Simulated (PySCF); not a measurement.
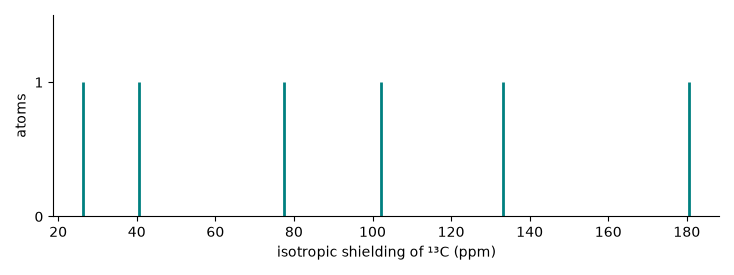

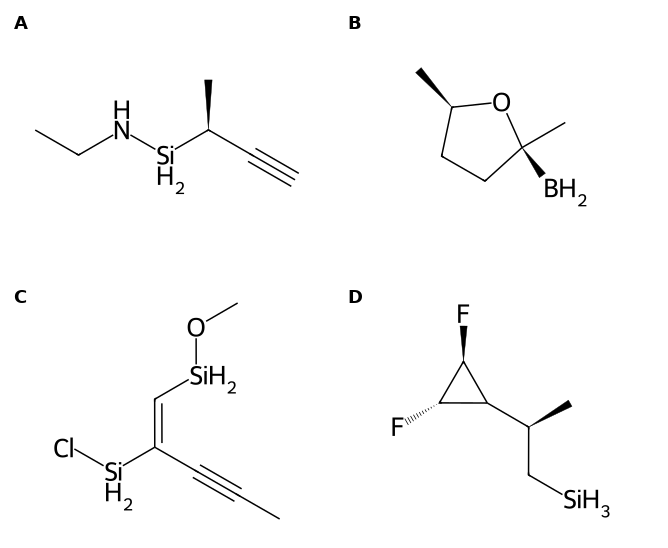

The sticks are computed shieldings of one of the molecules, for one fixed geometry (GFN2-xTB) with near-equal lines merged to their mean. Low shielding means a high chemical shift. Method: GIAO PBE0/pcSseg-1 NMR shielding, non-relativistic, gas phase (PySCF 2.14.0).

### Which molecule gives this pattern?

C, `CC#C/C(=C\[SiH2]OC)[SiH2]Cl`. Its 6 C atoms give lines at 26.4, 40.7, 77.6, 102.1, 133.1, 180.6 ppm.

The geometry is semi-empirical. Around B, Si such bond lengths and angles can be off by a tenth of an ångström or more and by several degrees, and values that hang on the shape move with them.

Time and hardware: 4 timed runs behind this (PBE0/pcSseg-1 NMR shielding; inputs of 21 atoms) took 63 s to 1.7 min of wall time each, on one thread of Arm Neoverse N1. The hosts were shared with other jobs, which can slow a run.
